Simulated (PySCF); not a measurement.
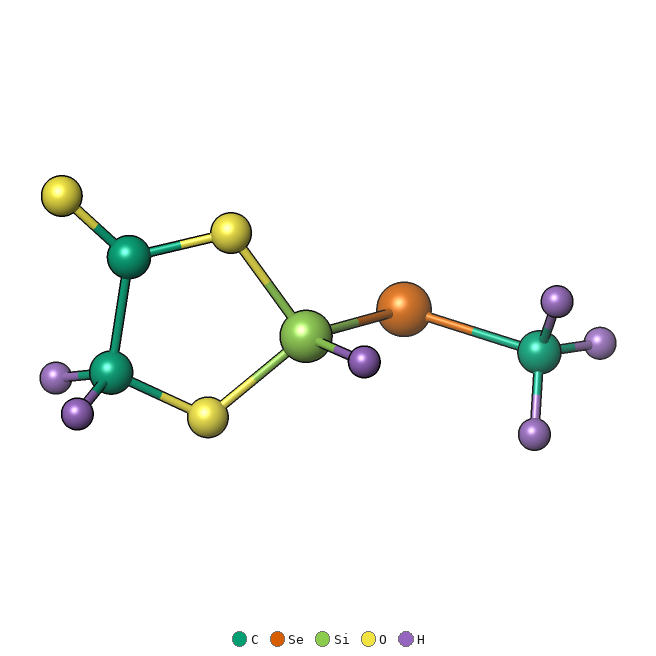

Computed geometry: GFN2-xTB optimisation. No frequency run is at hand to confirm it as a minimum. Level of theory: CAM-B3LYP/def2-SVPD, gas phase (PySCF 2.14.0). Excitations: vertical, linear response.

### Estimate the mean static polarisability.

92.9 bohr³.

### Estimate the HOMO–LUMO gap.

8.59 eV.

### Estimate the dipole moment.

4.41 D.

### Give the HOMO energy (Kohn–Sham orbital) at this level.

−8.56 eV.

The geometry is semi-empirical. Around Se, Si such bond lengths and angles can be off by a tenth of an ångström or more and by several degrees, and values that hang on the shape move with them.

The TDDFT CAM-B3LYP/def2-SVPD run behind this (14 atoms in its input) took 89 s on one thread of Arm Neoverse V1, with a peak memory of 1.1 GiB. The host was shared with other jobs, which can slow a run.
